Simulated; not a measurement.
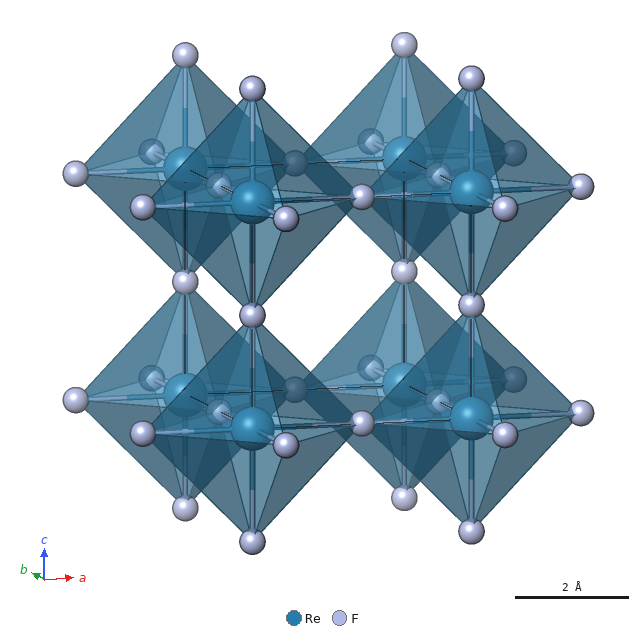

An orthographic polyhedral view of the structure, slightly off an axis. Lines trace the edges of the conventional unit cell. Some atoms of the next cells are drawn as well.

ReF3, ReO₃ type, space group Pm-3m (No. 221), a = 4.073 Å, b = 4.073 Å, c = 4.073 Å, α = 90.00°, β = 90.00°, γ = 90.00°. The model was built from a structure type filled with these elements by a generator (whether the compound takes this form wasn't checked). Earlier steps of the study, as a rule a relaxation of our own, may have changed the cell and positions, so they can lie some per cent off the listed ones. A calculation with the program used it as input.

This one geometry was computed with an electronic-structure code (DFT, plane waves, PAW) at five levels of theory: PBE with spin-orbit coupling, r2SCAN, PBE, PBEsol and LDA.

Q: Which level gives the highest pressure at this volume, and what does that say about its equilibrium volume?

A: Highest: PBE with spin-orbit coupling (1.1 GPa), which points to the largest equilibrium volume. Lowest, with the smallest volume: LDA (-9.4 GPa). Levels within 0.5 GPa of each other can't be told apart.

Q: How does the band gap change with the level of theory?

A: All levels give a metal.

Q: Collect the results in a table.

A:
| level | cutoff (eV) | k-mesh of the run's cell | gap (eV) | pressure (GPa) | absolute moment (μB/atom) |
| --- | --- | --- | --- | --- | --- |
| PBE with spin-orbit coupling | 420 | 10×10×10 | metal | 1.1 | 0.47 |
| r2SCAN | 500 | 10×10×10 | metal | -2.8 | 0.51 |
| PBE | 420 | 10×10×10 | metal | 0.0 | 0.51 |
| PBEsol | 420 | 10×10×10 | metal | -4.4 | 0.49 |
| LDA | 420 | 10×10×10 | metal | -9.4 | 0.36 |

Gaps are taken on the k-mesh, the band path or extra points of each run.

Wall times with 4 atoms in the input: PBEsol single point, 5.2 s; PBE single point, 5.9 s; LDA single point, 7.6 s; r2SCAN single point, 16 s; PBE single point with spin-orbit coupling, 2.2 min. They ran on 2 threads of Arm Neoverse V2. Launch command: `dft run input.yaml --threads 2 --pin off --max-ram 2662MiB --backend cpu --events-out ev --progress --plain --runs-dir out`. The times give a sense of scale, and aren't a controlled comparison. The hosts were shared, and the program was a development build.
